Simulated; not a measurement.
**Run report: C$_{2}$H$_{5}$NO, molecular dynamics (part 1 of 4)**

The run: molecular dynamics of C$_{2}$H$_{5}$NO. Method and program: RKS PBE-D4/def2-SVP.

One setting was made poor on purpose. It belongs to a series of runs on one base structure; here: dynamics from the start. Figures and captions count atoms from 1; the log counts them from 0 in places.

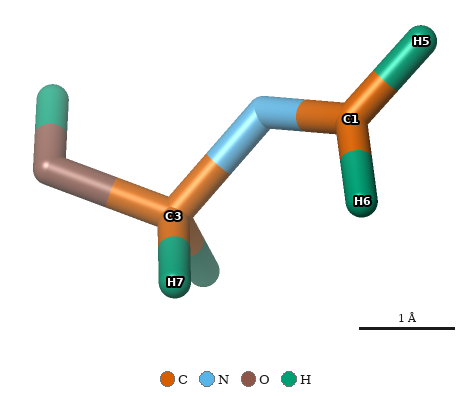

Fig. 1: The input geometry (stick view, seen at a tilt; atoms are numbered from 1 in the order of the input).

Input file:
```yaml
crystal:
  periodic: [false, false, false]
  atoms:
    - { symbol: C, position_ang: [-1.525577, -0.134387, 0.092542] }
    - { symbol: "N", position_ang: [-0.371999, -0.607096, -0.167344] }
    - { symbol: C, position_ang: [0.771432, 0.286104, -0.166356] }
    - { symbol: O, position_ang: [1.847087, -0.281619, 0.529984] }
    - { symbol: H, position_ang: [-2.407829, -0.805539, 0.081873] }
    - { symbol: H, position_ang: [-1.715951, 0.94125, 0.336515] }
    - { symbol: H, position_ang: [0.561658, 1.273751, 0.313778] }
    - { symbol: H, position_ang: [1.012401, 0.482775, -1.245042] }
    - { symbol: H, position_ang: [1.917179, -1.201541, 0.20705] }
basis:
  gaussian: { orbitals: def2-SVP }
hamiltonian:
  xc: pbe
  dispersion: d4
md:
  timestep: 1.0
  n_steps: 150
  ensemble: nvt_nose_hoover
  temperature: 100.0
  initial_velocities: maxwell_boltzmann
  seed: 720354
  nose_hoover: { tau: 3.0, chain_length: 1 }
scf:
  lower_state_search: "off"
```

Run as:
```bash
dft run input.yaml --threads 1 --pin off --max-ram 2048MiB --backend cpu --events-out ev --progress --plain --runs-dir out
```

The program's output:
```
Engine: dft, aarch64-unknown-linux-gnu
Functional definition: PBE
  parameter kappa = 0.804
  parameter beta = 0.06672455060314922
  exchange = pbe_x(kappa = kappa, mu = beta*pi^2/3)
  correlation = pbe_c(beta = beta)
these checks for a lower state are left out or cut short: stability, starts, cluster_reference, orbital_swaps, neighbouring_geometries, increment
921 factors; their error is unknown
mean field evaluation 1: about -5673.5488 eV, gradient 5.5e1 eV
mean field evaluation 2: about -5661.6343 eV, gradient 9.2e1 eV
mean field evaluation 4: about -5680.2827 eV, gradient 7.5e0 eV
mean field evaluation 8: about -5680.4013 eV, gradient 1.1e-1 eV
mean field evaluation 16: about -5680.3495 eV, gradient 1.0e-4 eV
mean field -5680.34945640 eV, -208.7489922434 hartree, gradient 2.3e-6 eV, S^2 0.000000; 0 other end points of the search recorded, 0 dependent functions left out
the calculation of the forces begins
reference -5680.34948394 eV, -208.7489932557 hartree; 16, 16 occupied and 65, 65 virtual orbitals, 921 factors
md step     0: t =     0.00 fs  T =   100.0 K  F+E_penalty+E_count = -5680.47262142 eV  E_kin = 0.090482 eV  conserved = -5680.38213942 eV  (19 SCF iters)
these checks for a lower state are left out or cut short: stability, starts, cluster_reference, orbital_swaps, neighbouring_geometries, increment
921 factors; their error is unknown
mean field -5680.34102302 eV, -208.7486823224 hartree, gradient 5.5e-7 eV, S^2 0.000000; 0 other end points of the search recorded, 0 dependent functions left out
the calculation of the forces begins
reference -5680.34105043 eV, -208.7486833298 hartree; 16, 16 occupied and 65, 65 virtual orbitals, 921 factors
md step     1: t =     1.00 fs  T =    91.6 K  F+E_penalty+E_count = -5680.46423349 eV  E_kin = 0.082852 eV  conserved = -5680.38157985 eV  (23 SCF iters, 3 dispersion substeps)
[... from here on the SCF iterations and repeated set-up lines of each step are left out, up to the last step ...]
md step     2: t =     2.00 fs  T =    76.2 K  F+E_penalty+E_count = -5680.44762199 eV  E_kin = 0.068924 eV  conserved = -5680.38058780 eV  (23 SCF iters, 3 dispersion substeps)
md step     3: t =     3.00 fs  T =    69.5 K  F+E_penalty+E_count = -5680.43665504 eV  E_kin = 0.062896 eV  conserved = -5680.38044641 eV  (23 SCF iters, 3 dispersion substeps)
md step     4: t =     4.00 fs  T =    75.1 K  F+E_penalty+E_count = -5680.43330818 eV  E_kin = 0.067934 eV  conserved = -5680.38109760 eV  (22 SCF iters, 3 dispersion substeps)
md step     5: t =     5.00 fs  T =    83.8 K  F+E_penalty+E_count = -5680.42754963 eV  E_kin = 0.075816 eV  conserved = -5680.38132148 eV  (22 SCF iters, 3 dispersion substeps)
md step     6: t =     6.00 fs  T =    88.3 K  F+E_penalty+E_count = -5680.41301008 eV  E_kin = 0.079941 eV  conserved = -5680.38060319 eV  (21 SCF iters, 3 dispersion substeps)
md step     7: t =     7.00 fs  T =    94.1 K  F+E_penalty+E_count = -5680.39614534 eV  E_kin = 0.085164 eV  conserved = -5680.37966299 eV  (22 SCF iters, 3 dispersion substeps)
md step     8: t =     8.00 fs  T =   113.8 K  F+E_penalty+E_count = -5680.38874497 eV  E_kin = 0.102939 eV  conserved = -5680.37940180 eV  (22 SCF iters, 3 dispersion substeps)
md step     9: t =     9.00 fs  T =   149.9 K  F+E_penalty+E_count = -5680.39457841 eV  E_kin = 0.135597 eV  conserved = -5680.37987912 eV  (22 SCF iters, 3 dispersion substeps)
md step    10: t =    10.00 fs  T =   180.9 K  F+E_penalty+E_count = -5680.40539877 eV  E_kin = 0.163642 eV  conserved = -5680.38042338 eV  (22 SCF iters, 3 dispersion substeps)
md step    11: t =    11.00 fs  T =   176.3 K  F+E_penalty+E_count = -5680.41015170 eV  E_kin = 0.159537 eV  conserved = -5680.38080526 eV  (22 SCF iters, 3 dispersion substeps)
md step    12: t =    12.00 fs  T =   136.0 K  F+E_penalty+E_count = -5680.40374896 eV  E_kin = 0.123077 eV  conserved = -5680.38096219 eV  (23 SCF iters, 3 dispersion substeps)
md step    13: t =    13.00 fs  T =    88.7 K  F+E_penalty+E_count = -5680.38979407 eV  E_kin = 0.080299 eV  conserved = -5680.38055326 eV  (23 SCF iters, 3 dispersion substeps)
md step    14: t =    14.00 fs  T =    57.3 K  F+E_penalty+E_count = -5680.37869461 eV  E_kin = 0.051877 eV  conserved = -5680.38019790 eV  (23 SCF iters, 3 dispersion substeps)
md step    15: t =    15.00 fs  T =    45.4 K  F+E_penalty+E_count = -5680.37654150 eV  E_kin = 0.041123 eV  conserved = -5680.38048390 eV  (23 SCF iters, 3 dispersion substeps)
md step    16: t =    16.00 fs  T =    45.4 K  F+E_penalty+E_count = -5680.37947576 eV  E_kin = 0.041052 eV  conserved = -5680.38105265 eV  (23 SCF iters, 3 dispersion substeps)
md step    17: t =    17.00 fs  T =    47.9 K  F+E_penalty+E_count = -5680.37944718 eV  E_kin = 0.043386 eV  conserved = -5680.38126035 eV  (23 SCF iters, 3 dispersion substeps)
md step    18: t =    18.00 fs  T =    49.1 K  F+E_penalty+E_count = -5680.37228309 eV  E_kin = 0.044403 eV  conserved = -5680.38078034 eV  (23 SCF iters, 3 dispersion substeps)
md step    19: t =    19.00 fs  T =    53.9 K  F+E_penalty+E_count = -5680.36239050 eV  E_kin = 0.048810 eV  conserved = -5680.37987746 eV  (23 SCF iters, 3 dispersion substeps)
md step    20: t =    20.00 fs  T =    77.5 K  F+E_penalty+E_count = -5680.36060624 eV  E_kin = 0.070145 eV  conserved = -5680.37956468 eV  (23 SCF iters, 3 dispersion substeps)
md step    21: t =    21.00 fs  T =   131.8 K  F+E_penalty+E_count = -5680.37064611 eV  E_kin = 0.119288 eV  conserved = -5680.38047861 eV  (23 SCF iters, 3 dispersion substeps)
md step    22: t =    22.00 fs  T =   193.8 K  F+E_penalty+E_count = -5680.37509904 eV  E_kin = 0.175369 eV  conserved = -5680.38114268 eV  (22 SCF iters, 3 dispersion substeps)
md step    23: t =    23.00 fs  T =   205.0 K  F+E_penalty+E_count = -5680.35383646 eV  E_kin = 0.185497 eV  conserved = -5680.37975299 eV  (22 SCF iters, 3 dispersion substeps)
md step    24: t =    24.00 fs  T =   163.2 K  F+E_penalty+E_count = -5680.32295504 eV  E_kin = 0.147638 eV  conserved = -5680.37760556 eV  (22 SCF iters, 3 dispersion substeps)
md step    25: t =    25.00 fs  T =   126.5 K  F+E_penalty+E_count = -5680.31608667 eV  E_kin = 0.114470 eV  conserved = -5680.37755912 eV  (22 SCF iters, 3 dispersion substeps)
md step    26: t =    26.00 fs  T =   112.0 K  F+E_penalty+E_count = -5680.33383976 eV  E_kin = 0.101312 eV  conserved = -5680.37946799 eV  (22 SCF iters, 3 dispersion substeps)
md step    27: t =    27.00 fs  T =    98.5 K  F+E_penalty+E_count = -5680.35100823 eV  E_kin = 0.089157 eV  conserved = -5680.38064562 eV  (22 SCF iters, 3 dispersion substeps)
md step    28: t =    28.00 fs  T =    79.7 K  F+E_penalty+E_count = -5680.35694352 eV  E_kin = 0.072132 eV  conserved = -5680.38027780 eV  (22 SCF iters, 3 dispersion substeps)
md step    29: t =    29.00 fs  T =    67.5 K  F+E_penalty+E_count = -5680.36187486 eV  E_kin = 0.061077 eV  conserved = -5680.37989865 eV  (22 SCF iters, 3 dispersion substeps)
md step    30: t =    30.00 fs  T =    68.1 K  F+E_penalty+E_count = -5680.37355572 eV  E_kin = 0.061591 eV  conserved = -5680.38024027 eV  (22 SCF iters, 3 dispersion substeps)
md step    31: t =    31.00 fs  T =    76.5 K  F+E_penalty+E_count = -5680.38871267 eV  E_kin = 0.069259 eV  conserved = -5680.38070211 eV  (22 SCF iters, 3 dispersion substeps)
md step    32: t =    32.00 fs  T =    86.2 K  F+E_penalty+E_count = -5680.40180712 eV  E_kin = 0.078003 eV  conserved = -5680.38092076 eV  (22 SCF iters, 3 dispersion substeps)
md step    33: t =    33.00 fs  T =    93.3 K  F+E_penalty+E_count = -5680.41031484 eV  E_kin = 0.084402 eV  conserved = -5680.38098776 eV  (22 SCF iters, 3 dispersion substeps)
md step    34: t =    34.00 fs  T =    96.2 K  F+E_penalty+E_count = -5680.41373972 eV  E_kin = 0.087059 eV  conserved = -5680.38097022 eV  (23 SCF iters, 3 dispersion substeps)
md step    35: t =    35.00 fs  T =    95.2 K  F+E_penalty+E_count = -5680.41263071 eV  E_kin = 0.086095 eV  conserved = -5680.38085822 eV  (23 SCF iters, 3 dispersion substeps)
md step    36: t =    36.00 fs  T =    92.2 K  F+E_penalty+E_count = -5680.40877998 eV  E_kin = 0.083436 eV  conserved = -5680.38066036 eV  (23 SCF iters, 3 dispersion substeps)
md step    37: t =    37.00 fs  T =    90.8 K  F+E_penalty+E_count = -5680.40499017 eV  E_kin = 0.082128 eV  conserved = -5680.38055475 eV  (22 SCF iters, 3 dispersion substeps)
md step    38: t =    38.00 fs  T =    92.0 K  F+E_penalty+E_count = -5680.40226482 eV  E_kin = 0.083214 eV  conserved = -5680.38076623 eV  (23 SCF iters, 3 dispersion substeps)
md step    39: t =    39.00 fs  T =    92.1 K  F+E_penalty+E_count = -5680.39694505 eV  E_kin = 0.083306 eV  conserved = -5680.38092522 eV  (23 SCF iters, 3 dispersion substeps)
md step    40: t =    40.00 fs  T =    88.1 K  F+E_penalty+E_count = -5680.38595712 eV  E_kin = 0.079727 eV  conserved = -5680.38049317 eV  (23 SCF iters, 3 dispersion substeps)
md step    41: t =    41.00 fs  T =    85.8 K  F+E_penalty+E_count = -5680.37439837 eV  E_kin = 0.077633 eV  conserved = -5680.37980211 eV  (23 SCF iters, 3 dispersion substeps)
md step    42: t =    42.00 fs  T =    95.5 K  F+E_penalty+E_count = -5680.37154620 eV  E_kin = 0.086439 eV  conserved = -5680.37963331 eV  (23 SCF iters, 3 dispersion substeps)
md step    43: t =    43.00 fs  T =   119.5 K  F+E_penalty+E_count = -5680.37960227 eV  E_kin = 0.108130 eV  conserved = -5680.38019207 eV  (23 SCF iters, 3 dispersion substeps)
md step    44: t =    44.00 fs  T =   143.0 K  F+E_penalty+E_count = -5680.38930511 eV  E_kin = 0.129405 eV  conserved = -5680.38076678 eV  (23 SCF iters, 3 dispersion substeps)
md step    45: t =    45.00 fs  T =   146.2 K  F+E_penalty+E_count = -5680.39033700 eV  E_kin = 0.132312 eV  conserved = -5680.38048123 eV  (23 SCF iters, 3 dispersion substeps)
md step    46: t =    46.00 fs  T =   130.6 K  F+E_penalty+E_count = -5680.38622320 eV  E_kin = 0.118144 eV  conserved = -5680.37976800 eV  (23 SCF iters, 3 dispersion substeps)
md step    47: t =    47.00 fs  T =   113.3 K  F+E_penalty+E_count = -5680.38776993 eV  E_kin = 0.102542 eV  conserved = -5680.37988791 eV  (22 SCF iters, 3 dispersion substeps)
md step    48: t =    48.00 fs  T =    99.9 K  F+E_penalty+E_count = -5680.39426096 eV  E_kin = 0.090379 eV  conserved = -5680.38067518 eV  (23 SCF iters, 3 dispersion substeps)
md step    49: t =    49.00 fs  T =    85.0 K  F+E_penalty+E_count = -5680.39655894 eV  E_kin = 0.076928 eV  conserved = -5680.38102413 eV  (23 SCF iters, 3 dispersion substeps)
md step    50: t =    50.00 fs  T =    69.2 K  F+E_penalty+E_count = -5680.39238844 eV  E_kin = 0.062575 eV  conserved = -5680.38071445 eV  (23 SCF iters, 3 dispersion substeps)
md step    51: t =    51.00 fs  T =    59.3 K  F+E_penalty+E_count = -5680.38795141 eV  E_kin = 0.053633 eV  conserved = -5680.38036188 eV  (23 SCF iters, 3 dispersion substeps)
md step    52: t =    52.00 fs  T =    60.4 K  F+E_penalty+E_count = -5680.38876619 eV  E_kin = 0.054647 eV  conserved = -5680.38044096 eV  (23 SCF iters, 3 dispersion substeps)
md step    53: t =    53.00 fs  T =    71.5 K  F+E_penalty+E_count = -5680.39367941 eV  E_kin = 0.064677 eV  conserved = -5680.38077585 eV  (23 SCF iters, 3 dispersion substeps)
md step    54: t =    54.00 fs  T =    87.6 K  F+E_penalty+E_count = -5680.39730932 eV  E_kin = 0.079295 eV  conserved = -5680.38081666 eV  (23 SCF iters, 3 dispersion substeps)
md step    55: t =    55.00 fs  T =   105.2 K  F+E_penalty+E_count = -5680.39717942 eV  E_kin = 0.095216 eV  conserved = -5680.38051013 eV  (23 SCF iters, 3 dispersion substeps)
md step    56: t =    56.00 fs  T =   122.1 K  F+E_penalty+E_count = -5680.39497078 eV  E_kin = 0.110474 eV  conserved = -5680.38046495 eV  (23 SCF iters, 3 dispersion substeps)
md step    57: t =    57.00 fs  T =   131.0 K  F+E_penalty+E_count = -5680.38919903 eV  E_kin = 0.118541 eV  conserved = -5680.38067669 eV  (23 SCF iters, 3 dispersion substeps)
md step    58: t =    58.00 fs  T =   123.6 K  F+E_penalty+E_count = -5680.37556557 eV  E_kin = 0.111805 eV  conserved = -5680.38048198 eV  (23 SCF iters, 3 dispersion substeps)
md step    59: t =    59.00 fs  T =   104.0 K  F+E_penalty+E_count = -5680.35644883 eV  E_kin = 0.094059 eV  conserved = -5680.37997336 eV  (23 SCF iters, 3 dispersion substeps)
md step    60: t =    60.00 fs  T =    85.3 K  F+E_penalty+E_count = -5680.33948237 eV  E_kin = 0.077177 eV  conserved = -5680.37973415 eV  (23 SCF iters, 3 dispersion substeps)
md step    61: t =    61.00 fs  T =    75.1 K  F+E_penalty+E_count = -5680.32831562 eV  E_kin = 0.067965 eV  conserved = -5680.37982080 eV  (23 SCF iters, 3 dispersion substeps)
md step    62: t =    62.00 fs  T =    73.4 K  F+E_penalty+E_count = -5680.32130133 eV  E_kin = 0.066441 eV  conserved = -5680.37980727 eV  (23 SCF iters, 3 dispersion substeps)
md step    63: t =    63.00 fs  T =    80.6 K  F+E_penalty+E_count = -5680.31771980 eV  E_kin = 0.072943 eV  conserved = -5680.37939440 eV  (23 SCF iters, 3 dispersion substeps)
md step    64: t =    64.00 fs  T =   102.2 K  F+E_penalty+E_count = -5680.32222781 eV  E_kin = 0.092505 eV  conserved = -5680.37907991 eV  (23 SCF iters, 3 dispersion substeps)
md step    65: t =    65.00 fs  T =   139.5 K  F+E_penalty+E_count = -5680.33805034 eV  E_kin = 0.126235 eV  conserved = -5680.37956343 eV  (23 SCF iters, 3 dispersion substeps)
md step    66: t =    66.00 fs  T =   172.1 K  F+E_penalty+E_count = -5680.35670631 eV  E_kin = 0.155715 eV  conserved = -5680.38009918 eV  (23 SCF iters, 3 dispersion substeps)
md step    67: t =    67.00 fs  T =   172.3 K  F+E_penalty+E_count = -5680.36799618 eV  E_kin = 0.155862 eV  conserved = -5680.38002782 eV  (23 SCF iters, 3 dispersion substeps)
md step    68: t =    68.00 fs  T =   142.3 K  F+E_penalty+E_count = -5680.37286298 eV  E_kin = 0.128747 eV  conserved = -5680.38006274 eV  (23 SCF iters, 3 dispersion substeps)
md step    69: t =    69.00 fs  T =   105.1 K  F+E_penalty+E_count = -5680.37479095 eV  E_kin = 0.095097 eV  conserved = -5680.38040918 eV  (22 SCF iters, 3 dispersion substeps)
md step    70: t =    70.00 fs  T =    74.2 K  F+E_penalty+E_count = -5680.37370110 eV  E_kin = 0.067159 eV  conserved = -5680.38078298 eV  (23 SCF iters, 3 dispersion substeps)
md step    71: t =    71.00 fs  T =    51.6 K  F+E_penalty+E_count = -5680.36881338 eV  E_kin = 0.046708 eV  conserved = -5680.38087716 eV  (23 SCF iters, 3 dispersion substeps)
md step    72: t =    72.00 fs  T =    37.3 K  F+E_penalty+E_count = -5680.36229647 eV  E_kin = 0.033725 eV  conserved = -5680.38056397 eV  (23 SCF iters, 3 dispersion substeps)
md step    73: t =    73.00 fs  T =    33.6 K  F+E_penalty+E_count = -5680.35979037 eV  E_kin = 0.030437 eV  conserved = -5680.38034382 eV  (23 SCF iters, 3 dispersion substeps)
md step    74: t =    74.00 fs  T =    42.5 K  F+E_penalty+E_count = -5680.36419661 eV  E_kin = 0.038483 eV  conserved = -5680.38071294 eV  (23 SCF iters, 3 dispersion substeps)
md step    75: t =    75.00 fs  T =    60.7 K  F+E_penalty+E_count = -5680.36984086 eV  E_kin = 0.054933 eV  conserved = -5680.38112385 eV  (23 SCF iters, 3 dispersion substeps)
md step    76: t =    76.00 fs  T =    82.7 K  F+E_penalty+E_count = -5680.36816608 eV  E_kin = 0.074787 eV  conserved = -5680.38067917 eV  (23 SCF iters, 3 dispersion substeps)
md step    77: t =    77.00 fs  T =   109.4 K  F+E_penalty+E_count = -5680.35976871 eV  E_kin = 0.099005 eV  conserved = -5680.37962562 eV  (23 SCF iters, 3 dispersion substeps)
md step    78: t =    78.00 fs  T =   147.6 K  F+E_penalty+E_count = -5680.35443710 eV  E_kin = 0.133553 eV  conserved = -5680.37927639 eV  (23 SCF iters, 3 dispersion substeps)
md step    79: t =    79.00 fs  T =   185.0 K  F+E_penalty+E_count = -5680.35360879 eV  E_kin = 0.167358 eV  conserved = -5680.38003984 eV  (23 SCF iters, 3 dispersion substeps)
md step    80: t =    80.00 fs  T =   183.2 K  F+E_penalty+E_count = -5680.34266883 eV  E_kin = 0.165761 eV  conserved = -5680.38025401 eV  (23 SCF iters, 3 dispersion substeps)
md step    81: t =    81.00 fs  T =   139.0 K  F+E_penalty+E_count = -5680.31840077 eV  E_kin = 0.125790 eV  conserved = -5680.37897882 eV  (23 SCF iters, 3 dispersion substeps)
md step    82: t =    82.00 fs  T =    98.0 K  F+E_penalty+E_count = -5680.30239074 eV  E_kin = 0.088702 eV  conserved = -5680.37802697 eV  (23 SCF iters, 3 dispersion substeps)
md step    83: t =    83.00 fs  T =    85.5 K  F+E_penalty+E_count = -5680.30905418 eV  E_kin = 0.077323 eV  conserved = -5680.37862410 eV  (23 SCF iters, 3 dispersion substeps)
md step    84: t =    84.00 fs  T =    91.3 K  F+E_penalty+E_count = -5680.32992560 eV  E_kin = 0.082568 eV  conserved = -5680.37960255 eV  (22 SCF iters, 3 dispersion substeps)
md step    85: t =    85.00 fs  T =    99.5 K  F+E_penalty+E_count = -5680.35199210 eV  E_kin = 0.089992 eV  conserved = -5680.37998829 eV  (22 SCF iters, 3 dispersion substeps)
md step    86: t =    86.00 fs  T =   104.1 K  F+E_penalty+E_count = -5680.37130089 eV  E_kin = 0.094191 eV  conserved = -5680.38001724 eV  (23 SCF iters, 3 dispersion substeps)
md step    87: t =    87.00 fs  T =   105.8 K  F+E_penalty+E_count = -5680.38933632 eV  E_kin = 0.095704 eV  conserved = -5680.38015523 eV  (23 SCF iters, 3 dispersion substeps)
```

Timing: the PBE-D4/def2-SVP dynamics run behind this (9 atoms in its input) needed 3.3 min of wall time on one thread of Arm Neoverse V1, with a peak memory of 0.09 GiB. The host was shared with other jobs. The program was a development build.
